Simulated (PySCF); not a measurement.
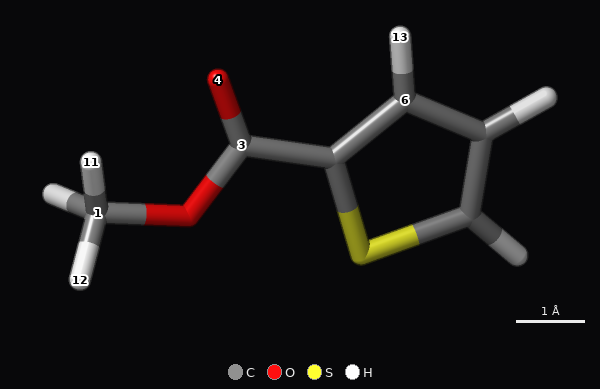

The structure (stick view, seen at a tilt; atoms are numbered from 1 in the order of the input).

## Run report: C$_{6}$H$_{6}$O$_{2}$S, excited-state calculation

The run: excited-state calculation of C$_{6}$H$_{6}$O$_{2}$S (methyl thiophene-2-carboxylate), SMILES COC(=O)c1cccs1. Method and program: TDA KT3/def2-SVPD, vertical, gas phase, core orbitals frozen in the response (PySCF 2.14.0).

The geometry comes from this level: GFN2-xTB. It belongs to a series of runs on one base structure; here: KT3/def2-SVPD; 25 states, TDA; grid level 4.

## Input
```
{"job": {"kind": "uv", "xc": "KT3", "basis": "def2-SVPD", "nstates": 25, "ntriplets": 0, "tda": true, "grid": 4}, "charge": 0, "multiplicity": 1}
C      3.072006     0.316665     0.355458
O      1.665659     0.502187     0.387463
C      0.904737    -0.438785    -0.197854
O      1.336815    -1.429237    -0.736011
C     -0.512092    -0.109673    -0.092742
C     -1.566534    -0.845461    -0.568744
C     -2.807640    -0.243812    -0.301337
C     -2.678354     0.934726     0.370276
S     -1.044731     1.337074     0.691835
H      3.502254     0.956642    -0.416928
H      3.304387    -0.727415     0.137334
H      3.460954     0.601439     1.331494
H     -1.432420    -1.777513    -1.086767
H     -3.752887    -0.664478    -0.592961
H     -3.456567     1.595632     0.697572
```

The first line tells a small driver script what to run in PySCF; the rest is the geometry in Å.

Launched with:
```bash
OMP_NUM_THREADS=1 python <driver script> task.json out
```

## The program's output
```
coarse grid: 14032 points
cycle   1  E = -788.7824806975  dE =  1.525e+00  |g| = 1.005e+00  |ddm| = 8.721e+00
cycle   2  E = -787.6253580878  dE =  1.157e+00  |g| = 2.435e+00  |ddm| = 8.864e+00
cycle   3  E = -788.9146969578  dE = -1.289e+00  |g| = 5.910e-01  |ddm| = 8.164e+00
cycle   4  E = -788.9870096394  dE = -7.231e-02  |g| = 1.879e-01  |ddm| = 1.283e+00
cycle   5  E = -788.9926949966  dE = -5.685e-03  |g| = 6.866e-02  |ddm| = 3.349e-01
cycle   6  E = -788.9938111082  dE = -1.116e-03  |g| = 2.098e-02  |ddm| = 2.648e-01
cycle   7  E = -788.9939104721  dE = -9.936e-05  |g| = 8.115e-03  |ddm| = 8.570e-02
cycle   8  E = -788.9939243411  dE = -1.387e-05  |g| = 3.699e-03  |ddm| = 2.392e-02
cycle   9  E = -788.9939279508  dE = -3.610e-06  |g| = 1.366e-03  |ddm| = 1.100e-02
final grid: 351112 points
cycle  10  E = -789.1161922639  dE = -1.155e-04  |g| = 2.038e-02  |ddm| = 4.505e-01
cycle  11  E = -789.1159633727  dE =  2.289e-04  |g| = 3.902e-02  |ddm| = 9.007e-02
cycle  12  E = -789.1162643846  dE = -3.010e-04  |g| = 6.372e-03  |ddm| = 6.649e-02
cycle  13  E = -789.1162725684  dE = -8.184e-06  |g| = 1.868e-03  |ddm| = 1.272e-02
cycle  14  E = -789.1162732543  dE = -6.859e-07  |g| = 4.220e-04  |ddm| = 3.092e-03
cycle  15  E = -789.1162732976  dE = -4.327e-08  |g| = 1.293e-04  |ddm| = 1.464e-03
cycle  16  E = -789.1162733017  dE = -4.060e-09  |g| = 3.769e-05  |ddm| = 3.377e-04
cycle  17  E = -789.1162733020  dE = -3.429e-10  |g| = 1.884e-05  |ddm| = 1.244e-04
```

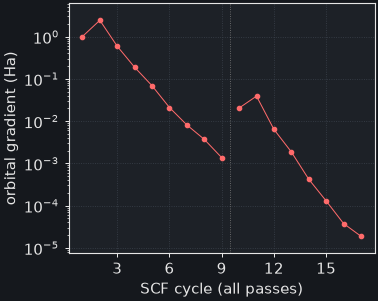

Convergence of the self-consistent field: orbital gradient against the SCF cycle. The dotted line marks the change from a coarse to the final integration grid. The first 9 cycles use a coarse grid, the final grid takes over at cycle 10, and the field converges after 17 cycles in all.

```
converged SCF energy = -789.1162733020

Static polarisability (au): isotropic 98.568, principal 59.690 100.956 135.058

Singlet excitations
state   eV       nm        f      main configurations
  1   4.4361    279.5   0.00035   H-2->L 0.99
  2   4.9016    252.9   0.14086   H-1->L 0.56, H->L 0.30
  3   5.2145    237.8   0.25128   H->L 0.57, H-1->L 0.29
  4   5.5599    223.0   0.03687   H-3->L 0.87
  5   5.8096    213.4   0.00223   H->L+1 1.00
  6   6.0230    205.9   0.00003   H->L+3 0.99
  7   6.1740    200.8   0.00056   H-1->L+1 0.99
  8   6.2698    197.7   0.00149   H-2->L+1 0.71, H-4->L 0.27
  9   6.2781    197.5   0.00143   H-4->L 0.71, H-2->L+1 0.27
 10   6.3922    194.0   0.00482   H-1->L+3 0.98
 11   6.4208    193.1   0.00074   H-2->L+2 0.99
 12   6.5320    189.8   0.01414   H->L+4 0.34, H->L+2 0.25, H-2->L+3 0.20
 13   6.5415    189.5   0.00894   H->L+4 0.65, H-2->L+3 0.16, H->L+2 0.10
 14   6.5646    188.9   0.01709   H-2->L+3 0.63, H->L+2 0.16, H-1->L+2 0.10
 15   6.7913    182.6   0.00117   H->L+5 0.99
 16   6.8401    181.3   0.00308   H-5->L 0.91
 17   6.9070    179.5   0.00068   H-1->L+4 0.95
 18   6.9755    177.7   0.00051   H-3->L+1 0.99
 19   7.0386    176.1   0.01126   H-2->L+4 0.78, H->L+6 0.14
 20   7.0465    176.0   0.00986   H->L+6 0.81, H-2->L+4 0.17
 21   7.0834    175.0   0.24392   H-1->L+2 0.39, H->L+8 0.15, H->L+2 0.13
 22   7.1534    173.3   0.00231   H->L+7 0.71, H->L+8 0.27
 23   7.1988    172.2   0.00972   H-1->L+5 0.94
 24   7.2616    170.7   0.00699   H-3->L+3 0.93
 25   7.3010    169.8   0.02981   H-2->L+5 0.58, H-3->L+2 0.24
```

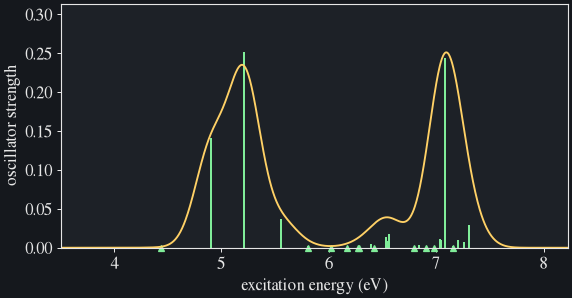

Computed excitations as sticks (degenerate states added up, dark ones marked on the axis), with a Gaussian envelope of 0.35 eV full width at half maximum, scaled to the tallest. Of the 25 states the lowest lies at 4.44 eV (f = 0.000); the strongest line is at 5.21 eV, or 238 nm (f = 0.251).

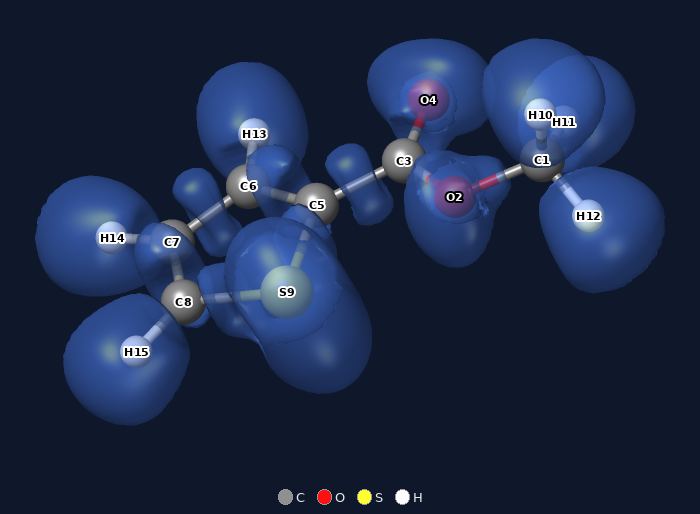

Isosurface of the ELF at 0.75 (blue), seen at an oblique angle. Core shells and regions of very low density are left out. Profiles from the grid: C–O (1.21 Å): the ELF peaks at about 0.85 between the atoms; a double or triple bond.

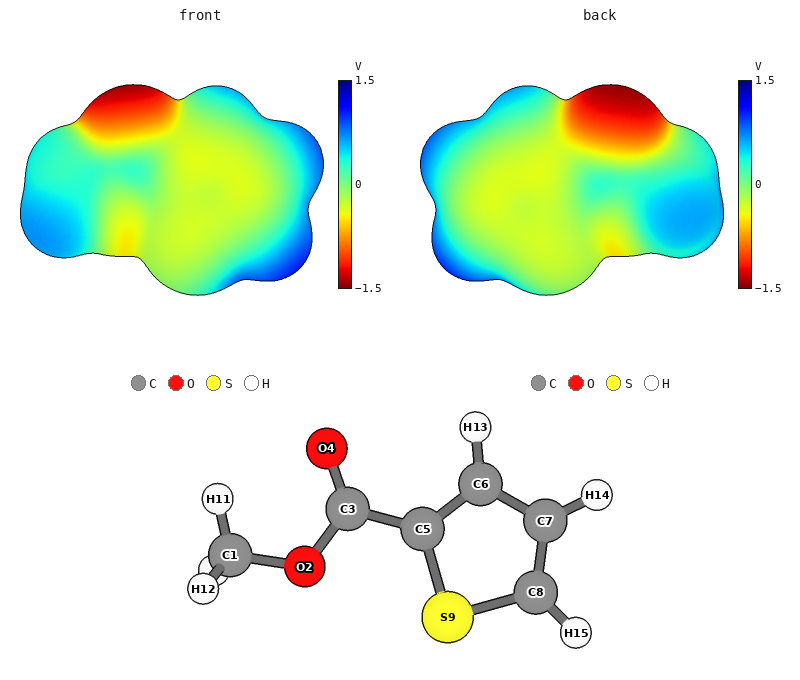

The electrostatic potential painted on the density surface at 0.001 e/bohr³, seen face on and from behind; red is negative and blue positive. The bare structure is drawn below in the same view. Its dipole moment is 1.84 D.

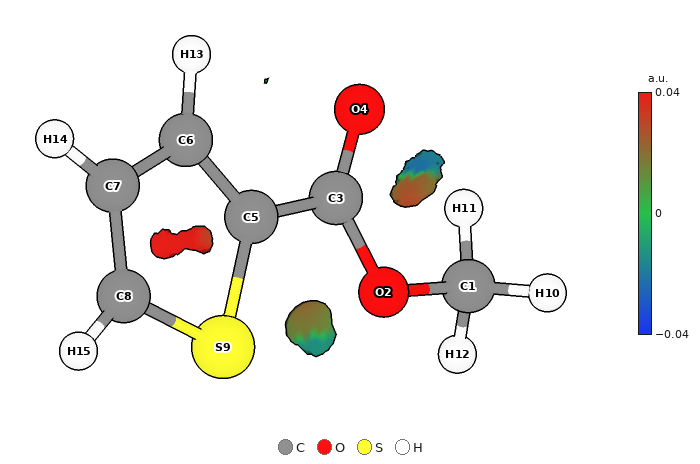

Non-covalent interaction (NCI) plot: the surface where the reduced density gradient is 0.5, for densities under 0.05 a.u., coloured by sign(λ₂)ρ; seen at an oblique angle.

## Results in brief

| quantity | value |
| --- | --- |
| outcome | converged |
| total energy | −789.116273 hartree |
| HOMO | −6.26 eV |
| LUMO | −2.40 eV |
| dipole moment | 1.84 D |
| mean polarisability | 98.57 a.u. |
| lowest excitation | 4.44 eV |
| hardware | 1 CPU thread, shared host |
| wall time | 3.4 min |
| peak memory | 0.83 GiB |

Settings chosen away from the usual ones: KT3/def2-SVPD; 25 states, TDA; grid level 4.

Hardware: one thread of AMD EPYC 7571. The machine was shared with other jobs.
